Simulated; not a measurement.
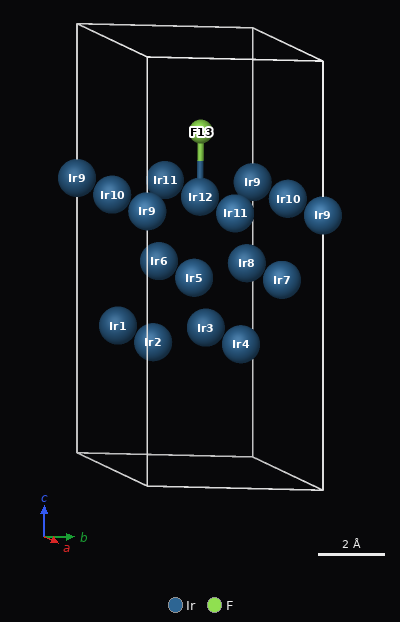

Fig. 1: The structure as given in the input (ball-and-stick view of the cell of the calculation, with the vacuum cut short, seen slightly off an axis; atoms are numbered from 1 in the order of the input). An atom can appear more than once, as a periodic image.

**Run report: Ir12F, geometry relaxation (part 1 of 2)**

System: Ir12F (slab, 13 atoms in the cell).
Method: DFT PBE, scalar-relativistic, plane waves, PAW, no spin polarisation.

The input holds or restrains some coordinates. It belongs to a series of runs on one base structure; here: end point A relaxed. Figures and captions count atoms from 1; the log counts them from 0 in places.

Output
```
Engine: dft, aarch64-unknown-linux-gnu
Pseudopotentials: kind: paw
Pseudopotential: Ir, paw, valence charge 17, recommended cutoff 420 eV (normal), Ir.paw
Pseudopotential: F, paw, valence charge 7, recommended cutoff 420 eV (normal), F.paw
Functional definition: PBE
  parameter kappa = 0.804
  parameter beta = 0.06672455060314922
  exchange = pbe_x(kappa = kappa, mu = beta*pi^2/3)
  correlation = pbe_c(beta = beta)
Crystal: 13 atoms, lattice volume = 419.728 Å³
Basis set: ecut = 420 eV, 8161 PW (Γ), exchange–correlation on 80×80×240 points (8 copies of the dense FFT grid, shifted against one another)
Bands: 127, of which v1, the nominal top of the filled ones, is band 106 counted from 1 (105 counted from 0)
Symmetry: 1 space group operations
Space group: P1 (ITA 1), of the structure as read, at distance tolerance 7.5e-5 Å
k-points: 10 of 16 (time reversal used)
Non-local potential: Ir, projectors of the file, l = 0: 3, l = 1: 2, l = 2: 2, l = 3: 1
Non-local potential: F, projectors of the file, l = 0: 2, l = 1: 2, l = 2: 1
PAW form: soft (Blöchl's): semilocal exchange-correlation on the pseudo side does not see the compensation charge
PAW one-centre angular grid: Ir, 590 points (default); XC on 64 Gauss nodes
PAW one-centre angular grid: F, 110 points (default); XC on 64 Gauss nodes
Initial density: superposition of atomic densities (neutral atoms: chi_scale 0, normalization atom), corrected by the library's trained network
Initial wavefunctions: pseudopotential atomic-orbital guess
Functional: x = pbe(κ = 0.804, μ = 0.2195149727645171), c = pbe(β = 0.06672455060314922)
SCF iter   1: F=—  HF=-144024.605856 eV  |F-HF|=—  |Δ(HF+E_count)|=         —  Δρ=1.97e-2  dr2=1.84e1  ethr=1.77e-3  ⟨swp⟩=7.4  Hψ=5373  notcnv=0  defer=25
preconditioner: auto → LDOS  [metal: Δε(μ)=0.017 eV  Ē_g=6.432 eV  σ=0.100 eV  W_gap=0.10  n_scr=96 (ndim 8)  ℏωp=19.4 eV  f_vac=0.494  D(μ)=20.64/eV (n_scr^D=188)  β→1.0]
SCF iter   2: F=—  HF=-144024.276785 eV  |F-HF|=—  |Δ(HF+E_count)|=   3.29e-1  Δρ=5.28e-3  dr2=5.03e-1  ethr=1.77e-3  ⟨swp⟩=1.1  Hψ=1471  notcnv=0  defer=45
SCF iter   3: F=—  HF=-144024.279459 eV  |F-HF|=—  |Δ(HF+E_count)|=   2.67e-3  Δρ=2.66e-3  dr2=7.28e-2  ethr=2.38e-4  ⟨swp⟩=2.0  Hψ=1691  notcnv=0  defer=75
SCF iter   4: F=—  HF=-144024.267488 eV  |F-HF|=—  |Δ(HF+E_count)|=   1.20e-2  Δρ=1.08e-3  dr2=1.19e-2  ethr=3.45e-5  ⟨swp⟩=2.4  Hψ=1907  notcnv=0  defer=75
SCF iter   5: F=—  HF=-144024.266806 eV  |F-HF|=—  |Δ(HF+E_count)|=   6.82e-4  Δρ=4.35e-4  dr2=2.95e-3  ethr=5.64e-6  ⟨swp⟩=2.8  Hψ=2130  notcnv=0  defer=72
SCF iter   6: F=—  HF=-144024.266657 eV  |F-HF|=—  |Δ(HF+E_count)|=   1.49e-4  Δρ=2.13e-4  dr2=8.56e-4  ethr=1.40e-6  ⟨swp⟩=2.1  Hψ=1602  notcnv=0  defer=69
SCF iter   7: F=—  HF=-144024.266624 eV  |F-HF|=—  |Δ(HF+E_count)|=   3.28e-5  Δρ=8.65e-5  dr2=8.14e-5  ethr=4.06e-7  ⟨swp⟩=1.9  Hψ=1524  notcnv=0  defer=64
SCF iter   8: F=-144024.266623 eV  HF=-144024.266630 eV  |F-HF|=7.46e-6  |Δ(HF+E_count)|=   5.51e-6  Δρ=3.37e-5  dr2=1.09e-5  ethr=1.07e-8  ⟨swp⟩=13.1  Hψ=11597  notcnv=0
SCF 1 converged in 8 iterations: F = -144024.266623 eV  dr2 = 1.09e-5
  Residual-converged pass: ⟨swp⟩=1.0  Hψ=1310  notcnv=0  max |occ|·‖R‖ = 7.0e-9 eV (tolerance 1.0e-8 eV)  dr2=1.09e-5  dr2_onsite=1.68e-7  max |Δocc| = 1.3e-10
  greatest PAW one-centre occupation: 1.000 electrons in one spin orbital (limit 2), on the Ir atom at site 11 (counted from 0), in its partial waves of l = 0
relax step   1: F+E_penalty+E_count = -144024.26662251 eV  Δ(F+E_penalty+E_count) = +0.000e0 eV  max|allowed force component| = 1.053e0 eV/Å  Δτ_max = 0.0000 Å  (8 SCF iters, dr2 threshold 2.25e-5 eV, accepted)
Initial density: handed on by an earlier stage of this run
Initial wavefunctions: those handed on with the density
iter 1 solved again at ethr=1.13e-3 eV; its pass at ethr=3.10e-3 eV (dr2=2.38e0 eV) is discarded
SCF iter   1: F=—  HF=-144024.322085 eV  |F-HF|=—  |Δ(HF+E_count)|=         —  Δρ=1.57e-2  dr2=2.38e0  ethr=1.13e-3  ⟨swp⟩=1.8  Hψ=4711  notcnv=0  defer=93
preconditioner: auto → LDOS  [metal: Δε(μ)=0.084 eV  Ē_g=6.628 eV  σ=0.100 eV  W_gap=0.45  n_scr=96 (ndim 8)  ℏωp=19.4 eV  f_vac=0.508  D(μ)=16.32/eV (n_scr^D=120)  β→1.0]
SCF iter   2: F=—  HF=-144024.251501 eV  |F-HF|=—  |Δ(HF+E_count)|=   7.06e-2  Δρ=5.49e-3  dr2=1.20e-1  ethr=1.13e-3  ⟨swp⟩=2.3  Hψ=1719  notcnv=0  defer=93
SCF iter   3: F=—  HF=-144024.240565 eV  |F-HF|=—  |Δ(HF+E_count)|=   1.09e-2  Δρ=3.26e-3  dr2=1.16e-1  ethr=5.69e-5  ⟨swp⟩=2.9  Hψ=2527  notcnv=0  defer=93
SCF iter   4: F=—  HF=-144024.219324 eV  |F-HF|=—  |Δ(HF+E_count)|=   2.12e-2  Δρ=9.75e-4  dr2=1.36e-2  ethr=5.49e-5  ⟨swp⟩=2.1  Hψ=2086  notcnv=0  defer=98
SCF iter   5: F=—  HF=-144024.218868 eV  |F-HF|=—  |Δ(HF+E_count)|=   4.55e-4  Δρ=4.09e-4  dr2=2.36e-3  ethr=6.44e-6  ⟨swp⟩=1.9  Hψ=1732  notcnv=0  defer=98
SCF iter   6: F=—  HF=-144024.218808 eV  |F-HF|=—  |Δ(HF+E_count)|=   6.00e-5  Δρ=1.91e-4  dr2=6.38e-4  ethr=1.12e-6  ⟨swp⟩=1.5  Hψ=1257  notcnv=0  defer=98
SCF iter   7: F=-144024.218781 eV  HF=-144024.218803 eV  |F-HF|=2.18e-5  |Δ(HF+E_count)|=   4.92e-6  Δρ=4.54e-5  dr2=2.97e-5  ethr=3.28e-8  ⟨swp⟩=13.0  Hψ=12849  notcnv=0
SCF 2 converged in 7 iterations: F = -144024.218781 eV  dr2 = 2.97e-5
  greatest PAW one-centre occupation: 1.000 electrons in one spin orbital (limit 2), on the Ir atom at site 6 (counted from 0), in its partial waves of l = 0
relax step   2: F+E_penalty+E_count = -144024.21878124 eV  Δ(F+E_penalty+E_count) = +4.784e-2 eV  max|allowed force component| = 1.045e0 eV/Å  Δτ_max = 0.1948 Å  (7 SCF iters, dr2 threshold 6.93e-5 eV, rejected (line search))
iter 1 solved again at ethr=2.64e-4 eV; its pass at ethr=3.10e-3 eV (dr2=5.57e-1 eV) is discarded
SCF iter   1: F=—  HF=-144024.402815 eV  |F-HF|=—  |Δ(HF+E_count)|=         —  Δρ=8.08e-3  dr2=6.00e-1  ethr=2.64e-4  ⟨swp⟩=2.0  Hψ=4560  notcnv=0  defer=96
preconditioner: auto → LDOS  [metal: Δε(μ)=0.007 eV  Ē_g=6.504 eV  σ=0.100 eV  W_gap=0.04  n_scr=96 (ndim 8)  ℏωp=19.4 eV  f_vac=0.499  D(μ)=19.90/eV (n_scr^D=188)  β→1.0]
SCF iter   2: F=—  HF=-144024.370786 eV  |F-HF|=—  |Δ(HF+E_count)|=   3.20e-2  Δρ=2.43e-3  dr2=5.00e-2  ethr=2.64e-4  ⟨swp⟩=1.4  Hψ=1223  notcnv=0  defer=96
SCF iter   3: F=—  HF=-144024.370353 eV  |F-HF|=—  |Δ(HF+E_count)|=   4.34e-4  Δρ=1.21e-3  dr2=1.21e-2  ethr=2.37e-5  ⟨swp⟩=2.2  Hψ=1832  notcnv=0  defer=96
SCF iter   4: F=—  HF=-144024.369438 eV  |F-HF|=—  |Δ(HF+E_count)|=   9.14e-4  Δρ=5.64e-4  dr2=2.81e-3  ethr=5.75e-6  ⟨swp⟩=2.0  Hψ=1742  notcnv=0  defer=96
SCF iter   5: F=—  HF=-144024.369110 eV  |F-HF|=—  |Δ(HF+E_count)|=   3.28e-4  Δρ=2.67e-4  dr2=1.18e-3  ethr=1.33e-6  ⟨swp⟩=2.9  Hψ=2198  notcnv=0  defer=96
SCF iter   6: F=—  HF=-144024.369002 eV  |F-HF|=—  |Δ(HF+E_count)|=   1.08e-4  Δρ=1.63e-4  dr2=5.48e-4  ethr=5.57e-7  ⟨swp⟩=1.3  Hψ=1171  notcnv=0  defer=96
SCF iter   7: F=—  HF=-144024.368989 eV  |F-HF|=—  |Δ(HF+E_count)|=   1.34e-5  Δρ=6.70e-5  dr2=4.51e-5  ethr=2.60e-7  ⟨swp⟩=2.0  Hψ=1742  notcnv=0  defer=96
SCF iter   8: F=—  HF=-144024.369452 eV  |F-HF|=—  |Δ(HF+E_count)|=   4.63e-4  Δρ=1.99e-5  dr2=1.97e-6  ethr=2.14e-8  ⟨swp⟩=2.6  Hψ=1827  notcnv=0  defer=96
SCF iter   9: F=—  HF=-144024.369452 eV  |F-HF|=—  |Δ(HF+E_count)|=   2.86e-7  Δρ=4.94e-6  dr2=2.28e-7  ethr=9.33e-10  ⟨swp⟩=3.5  Hψ=2544  notcnv=0  defer=96
SCF iter  10: F=-144024.369452 eV  HF=-144024.369452 eV  |F-HF|=5.92e-8  |Δ(HF+E_count)|=   1.43e-8  Δρ=2.24e-6  dr2=6.98e-8  ethr=4.74e-11  ⟨swp⟩=11.2  Hψ=9901  notcnv=0
SCF 3 converged in 10 iterations: F = -144024.369452 eV  dr2 = 6.98e-8
relax step   3: F+E_penalty+E_count = -144024.36945186 eV  Δ(F+E_penalty+E_count) = -1.028e-1 eV  max|allowed force component| = 1.853e-1 eV/Å  Δτ_max = 0.0956 Å  (10 SCF iters, accepted)
SCF iter   1: F=—  HF=-144024.373792 eV  |F-HF|=—  |Δ(HF+E_count)|=         —  Δρ=2.56e-3  dr2=1.97e-2  ethr=1.15e-4  ⟨swp⟩=2.8  Hψ=2450  notcnv=0  defer=96
preconditioner: auto → LDOS  [metal: Δε(μ)=0.002 eV  Ē_g=6.478 eV  σ=0.100 eV  W_gap=0.01  n_scr=96 (ndim 8)  ℏωp=19.4 eV  f_vac=0.499  D(μ)=20.16/eV (n_scr^D=188)  β→1.0]
SCF iter   2: F=—  HF=-144024.372976 eV  |F-HF|=—  |Δ(HF+E_count)|=   8.16e-4  Δρ=7.21e-4  dr2=2.76e-3  ethr=9.33e-6  ⟨swp⟩=2.2  Hψ=2036  notcnv=0  defer=96
SCF iter   3: F=—  HF=-144024.372786 eV  |F-HF|=—  |Δ(HF+E_count)|=   1.91e-4  Δρ=3.58e-4  dr2=1.47e-3  ethr=1.31e-6  ⟨swp⟩=3.1  Hψ=2298  notcnv=0  defer=96
SCF iter   4: F=—  HF=-144024.373068 eV  |F-HF|=—  |Δ(HF+E_count)|=   2.83e-4  Δρ=9.58e-5  dr2=1.82e-4  ethr=6.97e-7  ⟨swp⟩=2.0  Hψ=1752  notcnv=0  defer=96
SCF iter   5: F=—  HF=-144024.373055 eV  |F-HF|=—  |Δ(HF+E_count)|=   1.36e-5  Δρ=5.05e-5  dr2=1.77e-5  ethr=8.64e-8  ⟨swp⟩=2.0  Hψ=1749  notcnv=0  defer=96
SCF iter   6: F=—  HF=-144024.373057 eV  |F-HF|=—  |Δ(HF+E_count)|=   2.36e-6  Δρ=1.95e-5  dr2=6.75e-6  ethr=8.38e-9  ⟨swp⟩=2.0  Hψ=1716  notcnv=0  defer=96
SCF iter   7: F=-144024.373057 eV  HF=-144024.373057 eV  |F-HF|=8.90e-7  |Δ(HF+E_count)|=   3.09e-7  Δρ=8.83e-6  dr2=1.04e-6  ethr=1.02e-9  ⟨swp⟩=10.9  Hψ=10956  notcnv=0
SCF 4 converged in 7 iterations: F = -144024.373057 eV  dr2 = 1.04e-6
relax step   4: F+E_penalty+E_count = -144024.37305661 eV  Δ(F+E_penalty+E_count) = -3.605e-3 eV  max|allowed force component| = 6.173e-2 eV/Å  Δτ_max = 0.0339 Å  (7 SCF iters, dr2 threshold 2.15e-6 eV, accepted)
SCF iter   1: F=—  HF=-144024.372847 eV  |F-HF|=—  |Δ(HF+E_count)|=         —  Δρ=7.55e-4  dr2=1.48e-3  ethr=1.46e-5  ⟨swp⟩=2.1  Hψ=2182  notcnv=0  defer=98
preconditioner: auto → LDOS  [metal: Δε(μ)=0.006 eV  Ē_g=6.477 eV  σ=0.100 eV  W_gap=0.04  n_scr=96 (ndim 8)  ℏωp=19.4 eV  f_vac=0.499  D(μ)=20.08/eV (n_scr^D=188)  β→1.0]
SCF iter   2: F=—  HF=-144024.372789 eV  |F-HF|=—  |Δ(HF+E_count)|=   5.77e-5  Δρ=1.69e-4  dr2=3.46e-4  ethr=7.01e-7  ⟨swp⟩=2.0  Hψ=2054  notcnv=0  defer=98
SCF iter   3: F=—  HF=-144024.372772 eV  |F-HF|=—  |Δ(HF+E_count)|=   1.65e-5  Δρ=1.31e-4  dr2=1.98e-4  ethr=1.64e-7  ⟨swp⟩=2.3  Hψ=2063  notcnv=0  defer=98
SCF iter   4: F=—  HF=-144024.372716 eV  |F-HF|=—  |Δ(HF+E_count)|=   5.69e-5  Δρ=3.96e-5  dr2=1.60e-5  ethr=9.38e-8  ⟨swp⟩=3.2  Hψ=2117  notcnv=0  defer=98
SCF iter   5: F=—  HF=-144024.373340 eV  |F-HF|=—  |Δ(HF+E_count)|=   6.25e-4  Δρ=1.47e-5  dr2=2.49e-6  ethr=7.58e-9  ⟨swp⟩=2.1  Hψ=2045  notcnv=0  defer=98
SCF iter   6: F=—  HF=-144024.373340 eV  |F-HF|=—  |Δ(HF+E_count)|=   2.92e-8  Δρ=6.19e-6  dr2=5.33e-7  ethr=1.18e-9  ⟨swp⟩=2.3  Hψ=1892  notcnv=0  defer=98
SCF iter   7: F=—  HF=-144024.373340 eV  |F-HF|=—  |Δ(HF+E_count)|=   3.87e-9  Δρ=2.65e-6  dr2=1.11e-7  ethr=2.53e-10  ⟨swp⟩=2.0  Hψ=1711  notcnv=0  defer=98
SCF iter   8: F=-144024.373340 eV  HF=-144024.373340 eV  |F-HF|=1.27e-8  |Δ(HF+E_count)|=  9.31e-10  Δρ=1.23e-6  dr2=1.58e-8  ethr=4.74e-11  ⟨swp⟩=10.0  Hψ=8904  notcnv=0
SCF 5 converged in 8 iterations: F = -144024.373340 eV  dr2 = 1.58e-8
relax step   5: F+E_penalty+E_count = -144024.37334047 eV  Δ(F+E_penalty+E_count) = -2.839e-4 eV  max|allowed force component| = 1.177e-2 eV/Å  Δτ_max = 0.0131 Å  (8 SCF iters, accepted)
```

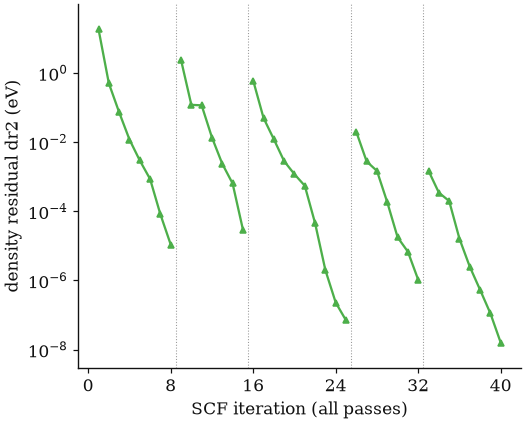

Fig. 2: Convergence of the self-consistent field: density residual dr2 against the SCF iteration. The dotted lines part the SCF passes of the relaxation: geometry steps, rejected trials and re-solves on a re-selected basis. The 5 passes take 7 to 10 iterations each, 40 in all.

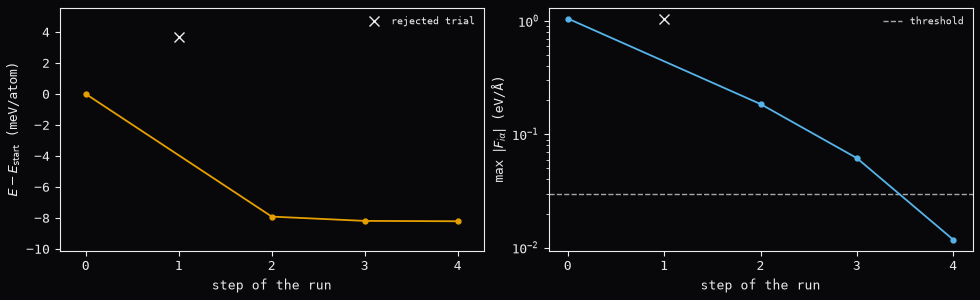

Fig. 3: Progress of the restrained relaxation, step by step (the first geometry is step 0 here and step 1 in the log).

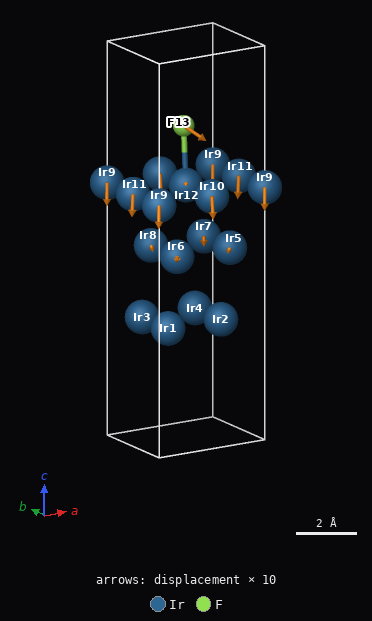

Fig. 4: The starting structure with the displacements as orange arrows, magnified 10 times (ball-and-stick view of the cell of the calculation, with the vacuum cut short, seen slightly off an axis). The atom that moves furthest is F13 (0.094 Å). By element the largest moves are F 0.094 Å, Ir 0.081 Å. The lattice vectors keep their values. Distances before and after: Ir12–F13 2.032 → 1.964 Å. After 4 geometry steps the energy has fallen by 8.2 meV per atom. The largest force component left free by the constraints goes from 1.1 to 0.012 eV/Å. The line search rejected the trial step at point 1 (counted from 0) and went back. (Atoms are counted from 1 in the order of the input.)

```
NSCF: frozen V_eff on 10 k-points
the band table was solved once a step of the walk had ended and its energy, with any forces and stress, was formed, with the checks that follow a solve (6468 applications of the Hamiltonian). They found nothing against the state; the energy, forces and stress were not computed again (output.eigenvalues in the input reference)
WARN: The output density's exchange-correlation potential varies sharply where the density is thin. Do not read a vacuum level from v_tot or v_xc, or from such a field of the output density. On a cell that repeats whose density bears no net charge and no dipole along the vacuum's axis use v_es (v_loc + v_h of the components); under efield.dipole_correction with no amplitude use v_es + v_field, which holds any external_charges[].barrier, or the levels of the report's work_function block, which leave it out; under a non-zero efield.amplitude the vacuum is tilted and has no level; on a cell that repeats and bears such a dipole with no correction it is tilted too, and efield.dipole_correction with no amplitude gives each side of its ramp a level where efield: is served; in a cell that repeats whose density bears a net charge (total_charge, or a fill off its count) it is curved and has none; of a slab under crystal.periodic whose density bears no net charge use v_es, which has a level on each side, short of where the two are joined; of another it falls or rises all the way out and has none; of a slab beside external_charges read slab_vacuum_level instead, which it has where they leave it neutral. The grid or the basis barely resolves most such structure, and the values can differ between equally converged runs; as a rule a tighter scf.convergence.dr2_threshold does not remove it. Where the density itself ripples (under the LDA too) a higher basis.ecutwfc lessens it. The files hold the spikes' plane waves up to the density's cutoff. Files: v_tot_of_output_density and the like, and their columns of v_z.tsv (output.write_potential); v_xc_of_output_density and the like, and their columns of v_comp_z.tsv (output.write_potential_components). Measured: with its Gaussian average of σ = 0.25 Å subtracted twice, the exchange-correlation potential is over 0.1 eV at 342 of the grid points where the equally averaged density (valence and model cores) is under 1e-3 e/Å³, and 0.305 eV at the most among them, at an averaged density of 8.1e-7 e/Å³. The input density's (outcome.potential() and, of a run that writes arrays, v_tot and v_xc) is over 0.1 eV, so measured, at 52 points of its own thin density, 0.203 eV at the most. See output.write_potential in the manual, Limitations
SCF converged after 8 iterations
Free energy (F): -144024.373340 eV
Harris-Foulkes:  -144024.373340 eV  (|F-HF|=1.27e-8)
Internal energy: -144024.272950 eV  (E = F + TS)
E sigma→0 (E₀):  -144024.323145 eV
Entropy (-TS):   -0.100391 eV (-7.722 meV/atom)
Fermi energy:    7.107659 eV
--- Per-component energies (eV) ---
  E_band       = -4756.847079
  E_kinetic    = 7661.248009
  E_local      = -164636.081892  (includes V_loc(G=0)·N_el)
  E_nonlocal   = 949.827440
  E_hartree    = 78901.106565
  E_xc         = -3282.680797
  E_vxc        = -3685.818897  (∫ρ·V_xc dr)
  E_paw        = -110880.958841  (= ΣΔE_a)
  E_vpaw       = -2848.257041  (= ΣTr[D̂ρ^β])
  E_aug_tail   = 0.002731  (compensation charges beyond the density's cutoff)
  E_ewald      = 47263.263835
  E_smearing   = -0.100391  (= −TS)
  E_closure    = -0.000000  (closes the sum)
  Σ components = -144024.373340   (vs F -144024.373340, Δ=0.00e0)
--- Forces (eV/Å), atoms counted from 1 ---
  atom   1  Ir    -0.00019359     0.00018469    -0.20354022
  atom   2  Ir     0.00127724     0.20745152     0.06997088
  atom   3  Ir     0.17930557    -0.10399557     0.06886599
  atom   4  Ir    -0.17878915    -0.10517183     0.06968862
  atom   5  Ir     0.00012929    -0.00042221    -0.00580334
  atom   6  Ir    -0.00242712    -0.00278834     0.00453439
  atom   7  Ir    -0.00107542     0.00104955     0.01144863
  atom   8  Ir     0.00091219     0.00443647     0.00776843
  atom   9  Ir     0.00120319     0.00279025    -0.00549423
  atom  10  Ir     0.00236421    -0.00077191    -0.01177197
  atom  11  Ir    -0.00133120    -0.00397127    -0.00354520
  atom  12  Ir    -0.00259224     0.00234914    -0.00370941
  atom  13  F      0.00121374    -0.00113739     0.00151614
  max |Σ_I F_I| component: 7.13e-5 eV/Å
--- Band table (eV; the first three rows and the last of 10) ---
```

Run time: the PBE relaxation behind this (13 atoms in its input) took 56 s of wall time on 4 threads of Arm Neoverse V2, with a peak memory of 1.6 GiB. Command: `dft run input.yaml --threads 4 --pin off --max-ram 10240MiB --backend cpu --events-out ev --progress --plain --runs-dir out`. The host was shared, so the time is rough. The program was a development build.
